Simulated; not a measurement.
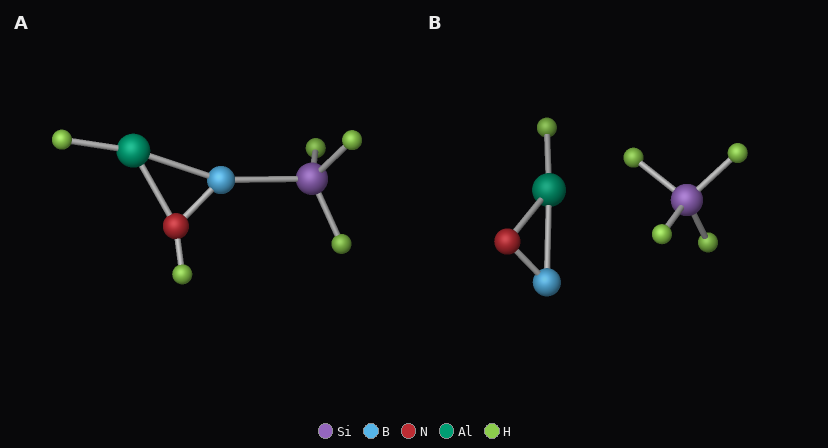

2 stationary structures of one formula. Geometries: PBE0-D4/def2-TZVP. Electronic energies: RHF-CCSD(T) (frozen core)/def2-TZVPP, without zero-point energy. No frequency run is at hand to confirm each as a minimum. Each is one conformer, not always the lowest.

Which is lowest in energy, and by how much?

A is lowest; B lies 162.2 kJ/mol above it.

Give E(B) − E(A) in kJ/mol at these levels too: B3LYP-D4/def2-TZVPP; RHF-CCSD(T) (frozen core)/def2-TZVPP; PBE-D4/def2-TZVPP; ωB97M-V/def2-TZVPP; PBE0-D4/def2-TZVP; PBE0-D4/def2-TZVPP; r2SCAN-D4/def2-TZVPP.

```
                               level  E(B) − E(A) (kJ/mol)
                 B3LYP-D4/def2-TZVPP                +170.5
RHF-CCSD(T) (frozen core)/def2-TZVPP                +162.2
                   PBE-D4/def2-TZVPP                +180.6
                  ωB97M-V/def2-TZVPP                +160.3
                   PBE0-D4/def2-TZVP                +188.9
                  PBE0-D4/def2-TZVPP                +190.4
                r2SCAN-D4/def2-TZVPP                +177.4
```

Run times: 14 timed runs behind this (inputs of 9 atoms) took 2.9 s to 3.9 min of wall time each (median 6.3 s), on 2 threads of Arm Neoverse V1. The hosts were shared with other jobs. The program was a development build.
